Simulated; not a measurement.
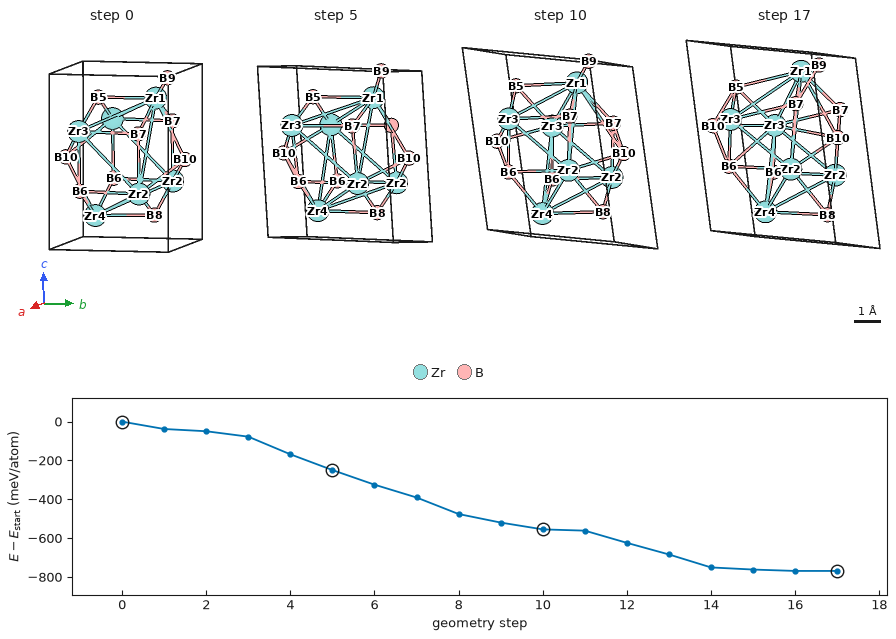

Frames of a relaxation of a crystal of Zr$_{2}$B$_{3}$ (a generated structure, set up in P1) (coarse preliminary run), marked on the history of the run. Style: ball-and-stick. Shown: the cell of the calculation, slightly off an axis.

All numbers below come from DFT PBE, scalar-relativistic, plane waves, PAW.

Input
```yaml
crystal:
  lattice:
    - [-3.9707608631, -0.0029406096, 0.0682237409]
    - [0.0853506999, -0.0451436111, -4.8189375518]
    - [-0.0050932853, -6.841856171, -0.0625007696]
  atoms:
    - { symbol: Zr, position: [0.4934518336, 0.7508072764, 0.8369798712] }
    - { symbol: Zr, position: [1.0028671971, 0.7540780864, 0.3278572388] }
    - { symbol: Zr, position: [0.9991879888, 0.246572422, 0.6763802538] }
    - { symbol: Zr, position: [0.5216575539, 0.2511131147, 0.1623224448] }
    - { symbol: B, position: [0.5015605296, 0.2699622488, 0.8354800008] }
    - { symbol: B, position: [0.9954554959, 0.2543940505, 0.336007283] }
    - { symbol: B, position: [0.9955803526, 0.746497132, 0.6701142714] }
    - { symbol: B, position: [0.5014407261, 0.7410908316, 0.1705907545] }
    - { symbol: B, position: [-0.0125653011, 0.9892909976, 0.9926934872] }
    - { symbol: B, position: [0.5013636234, 0.99619384, 0.4915743943] }
basis:
  ecutwfc: 420
kpoints:
  mp_grid: { grid: [6, 4, 4] }
hamiltonian:
  xc: pbe
scf:
  occupations: { method: gaussian, width: 0.2 }
  lower_state_search: "off"
output:
  forces: true
  stress: true
  eigenvalues: true
relax:
  adjacent_minimum: "off"
  f_tol: 0.025
  max_steps: 60
  cell: { stress_tol: 0.25 }
```

Run as
```bash
dft run input.yaml --threads 1 --pin off --max-ram 2560MiB --backend cpu --events-out ev --progress --plain --runs-dir out
```

Question: Describe the path.

Answer: The run was cut off at its time limit before the relaxation converged, so the last structure is only a point on the way. After 17 geometry steps the energy has fallen by 769 meV per atom. The largest force component goes from 1.4 to 0.029 eV/Å. Pressure: 7.15 GPa at the start and −0.12 GPa at the end. The atom that moves furthest relative to the cell is B8 (0.97 Å roughly along [2 1 0]). Largest moves by element: B 0.97 Å, Zr 0.67 Å. The volume changes by −6.3 %, with a 3.971 → 3.681 Å (−7.3 %), b 4.820 → 4.905 Å (+1.8 %), c 6.842 → 7.646 Å (+11.8 %), α 88.9° → 100.0°, β 89.9° → 70.4°, γ 92.0° → 109.1°. Some distances before and after: Zr4–B8 4.665 → 2.626 Å, Zr2–B6 4.550 → 2.626 Å, Zr3–B6 4.587 → 2.760 Å, Zr1–B8 4.549 → 2.760 Å. New near contacts form, among them: B5–B9 (2.63 → 1.64 Å), B7–B10 (2.60 → 1.64 Å), Zr3–Zr4 (4.08 → 3.36 Å). Near contacts open, among them: Zr1–Zr3 (3.32 → 4.69 Å), Zr2–B9 (2.54 → 3.97 Å), Zr2–Zr4 (3.30 → 4.79 Å), Zr4–B10 (2.55 → 3.97 Å). Among the angles between lasting bonds that change: Zr1–B5–Zr3 87.9° → 138.0°, Zr2–B8–Zr4 88.7° → 138.7°, Zr2–B6–Zr4 90.6° → 138.7°. The space group (tolerance 0.01 Å) goes from P1 (No. 1) to P-1 (No. 2). From step 0 to 5: B8 moves most (0.33 Å), volume +2.1 %, energy −249 meV per atom. From step 5 to 10: B7 moves most (0.51 Å), volume −4.6 %, energy −305 meV per atom. From step 10 to 17: B atoms move most (0.56 Å), volume −3.8 %, energy −214 meV per atom.

The PBE cell relaxation behind this (10 atoms in its input) was stopped at its time limit after 9.5 min of wall time on one thread of Intel Xeon at 2.7 GHz, with a peak memory of 0.53 GiB. The host was shared, and the program was a development build.
